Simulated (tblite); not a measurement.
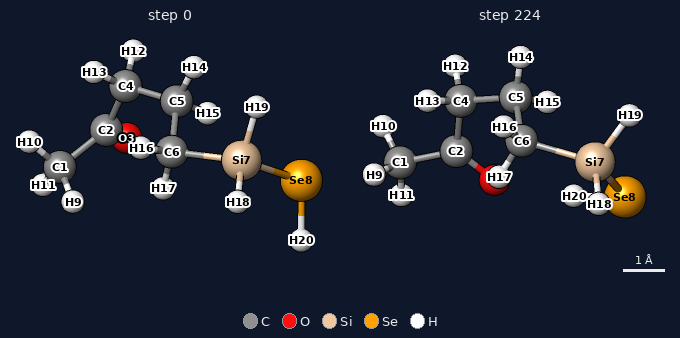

The structure of C5H12OSeSi before (left) and after (right) a relaxation, at one scale.

The picture is a ball-and-stick view, seen at a tilt.

Level of theory: GFN2-xTB geometry optimisation, gas phase in tblite. 

**What changed between the two?**

H20 moves most after the best rigid fit: 2.09 Å. By element the largest moves are H 2.09 Å, O 1.65 Å, Se 0.67 Å, C 0.63 Å, Si 0.34 Å. Among the contacts that change: Se8–H20 1.524 → 1.428 Å, C5–H15 1.135 → 1.093 Å, C4–C5 1.496 → 1.527 Å, C1–H9 1.118 → 1.089 Å. Among the angles between lasting bonds that change: Si7–Se8–H20 113.0° → 96.3°, C5–C6–Si7 103.8° → 112.7°, C1–C2–C4 123.0° → 114.7°. Groups turn about Si7–Se8 by about 70°, C2–C4 by about 70°, C5–C6 by about 30°. The energy falls by 0.787 eV in 224 geometry steps.

Cost: the GFN2-xTB geometry optimisation behind this (20 atoms in its input) took 8.6 s on one thread of Intel Xeon at 2.5 GHz, with a peak memory of 0.18 GiB. The host was shared with other jobs.
